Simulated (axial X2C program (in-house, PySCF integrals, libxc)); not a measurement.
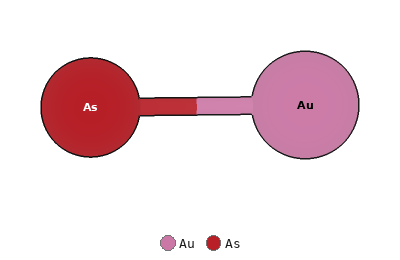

**Figure 1.** The molecule at the reference distance of 2.272 Å.

**Relativistic diatomic calculation for AuAs⁺**

- system: AuAs⁺, single determinant with Ω = 1/2.
- method: PBE0, two-component X2C with atomic mean-field Coulomb and Gaunt terms, Au dyall-cv3z, As dyall-cv3z (cores contracted) (axial X2C program (in-house, PySCF integrals, libxc))

### Results in brief

| quantity | value |
| --- | --- |
| outcome | converged |
| bond length rₑ | 2.260 Å |
| ωₑ | 285.8 cm⁻¹ |
| energy at the minimum | −21276.56749 hartree |
| depth below the fragments | 3.02 eV |
| hardware | 1 CPU thread, shared host |
| wall time | 16 s |

### Notes

Limits: 5 of the 10 points asked for were kept.

### Input
```
{"zs": [79, 33], "q": 1, "bas": ["dyall-cv3z", "dyall-cv3z"], "levels": ["PBE0", "HF", "PBE"], "cc": true, "r0": 2.45, "thr": -2.0, "nmax": 90, "npts": 10, "nst": 2, "ntry": 6}
```

The line is the task of a batch: nuclear charges, charge, bases, the levels to run, a first guess of the distance and further settings. This report covers PBE0 with spin-orbit coupling. The log is that of the reference distance 2.272 Å, started from orbitals converged before.

Launched within a batch (the task file carries these settings):
```bash
python <driver script> task.json out
```

### Output
```
two-component X2C + atomic mean field  PBE0
basis functions 281  fitting functions 1441  grid points 5802
iter        total energy     max residual
   1     -21276.567445100     1.84e-05
   2     -21276.567445134     1.61e-05
   3     -21276.567445144     1.29e-05
   4     -21276.567445149     6.19e-06
   5     -21276.567445155     1.27e-06
   6     -21276.567445155     3.51e-07
converged
one-electron -30375.60105399  Coulomb 8963.73480393  exact exchange -111.57077828  xc functional -341.85253665  nuclear repulsion 607.20290003  atomic mean-field constant -18.48078019
```

### The points of the curve

| R (Å) | E (hartree) | dipole (D; origin at the first atom, positive when the second is positive) | highest filled (eV) | lowest empty (eV) |
| --- | --- | --- | --- | --- |
| 2.136 | −21276.561774 | 4.74 | −13.07 | −10.67 |
| 2.204 | −21276.566438 | 5.03 | −13.12 | −10.73 |
| 2.272 | −21276.567445 | 5.34 | −13.17 | −10.79 |
| 2.352 | −21276.565334 | 5.69 | −13.22 | −10.84 |
| 2.431 | −21276.560809 | 6.04 | −13.25 | −10.89 |

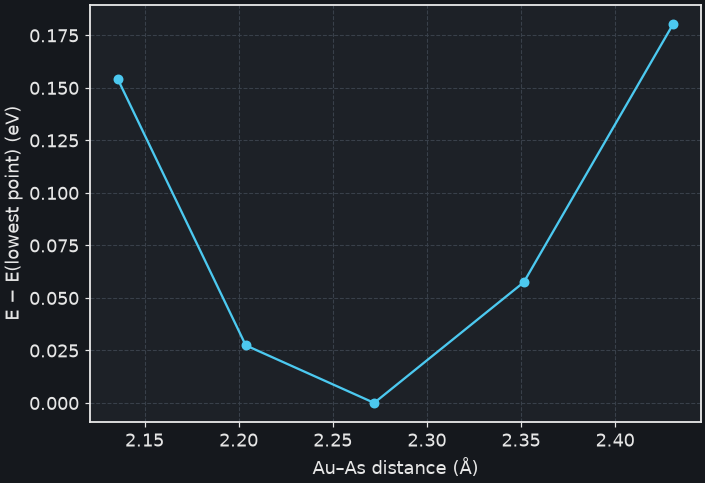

**Figure 2.** Energy at 5 bond lengths, for one set of occupations held fixed; the line joins the points. A polynomial of degree 3 through 5 points gives rₑ = 2.260 Å, ωₑ = 285.8 cm⁻¹ and Bₑ = 0.06079 cm⁻¹. The minimum lies 3.02 eV below Au⁺ + As, each computed as one determinant at the same level.

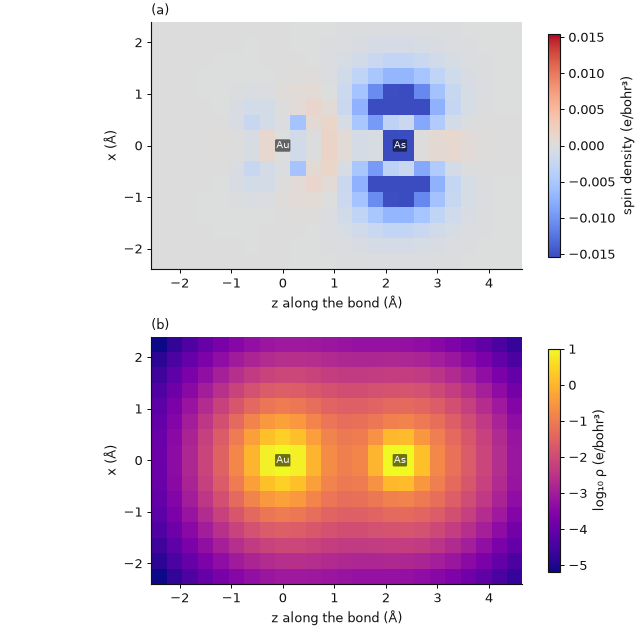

**Figure 3.** (a) spin density; (b) electron density on a logarithmic scale, in a plane that holds the axis, at 2.27 Å, on points 0.3 Å apart (one half computed, the other mirrored); the structure near the nuclei is finer than these points.

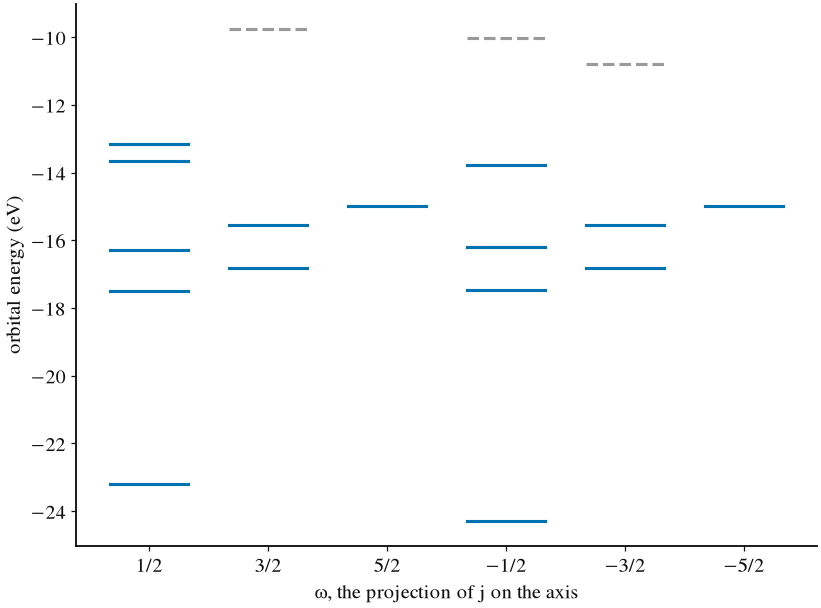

**Figure 4.** Orbital energies near the frontier at 2.27 Å, filled (solid) and empty (dashed). The highest filled spinor (1/2; 72 % As p, 16 % Au d) lies at −13.17 eV, the lowest empty one (−3/2; 74 % As p, 15 % Au d) at −10.79 eV.
